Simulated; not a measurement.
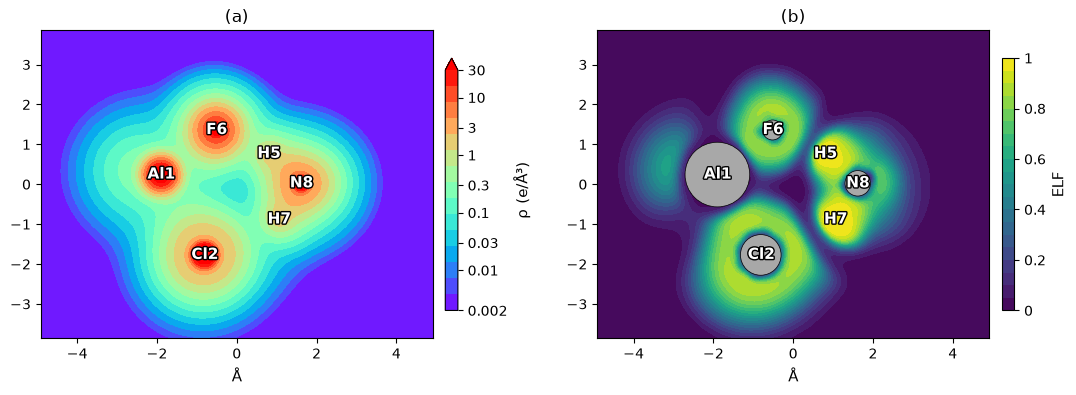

*AlClFH2···NH4. (a) total electron density; (b) electron localisation function on the plane of atoms H5, N8 and H7. Grey discs cover the atomic cores in the ELF map.*

All numbers below come from RKS PBE-D4/6-31G* in the program.

```csv
atom,x (Å),y (Å),z (Å)
Al,-0.9615,0.5149,-1.4900
Cl,0.1857,-1.4651,-1.3268
H,-0.1312,1.4534,-2.4967
H,-2.5107,0.1511,-1.7003
H,0.1661,0.4089,1.0249
F,-0.7421,1.1436,0.1654
H,0.8725,-1.0342,0.5814
N,0.8515,-0.3618,1.4057
H,0.4806,-0.8258,2.2441
H,1.7891,0.0148,1.5923
```

**Read the bonding off the picture.**

Atoms in the plane: Al, Cl, H, F and N. F6···H5 (1.45 Å): the density falls to about 0.53 e/Å³ on the way; the ELF dips to about 0.30 between them; by its geometry a hydrogen bond between the two molecules, with no shared pair. Al–F (1.78 Å): ρ is about 0.6 e/Å³ halfway; the ELF peaks at about 0.85 in the valence shell of F, 0.6 Å from its nucleus, and is about 0.30 at the midpoint. Al–Cl (2.29 Å): ρ is about 0.5 e/Å³ halfway; the ELF peaks at about 0.90 in the valence shell of Cl, 0.9 Å from its nucleus, and is about 0.80 at the midpoint. The ELF also peaks beside Cl2 and F6, away from the bonds: lone-pair regions.

Cost: the PBE-D4/6-31G* relaxation behind this (10 atoms in its input) took 31 s of wall time on 2 threads of Arm Neoverse V1, with a peak memory of 0.15 GiB. Launch command: `dft run input.yaml --threads 2 --pin off --max-ram 3072MiB --backend cpu --events-out ev --progress --plain --runs-dir out`. The host was shared, and the program was a development build.
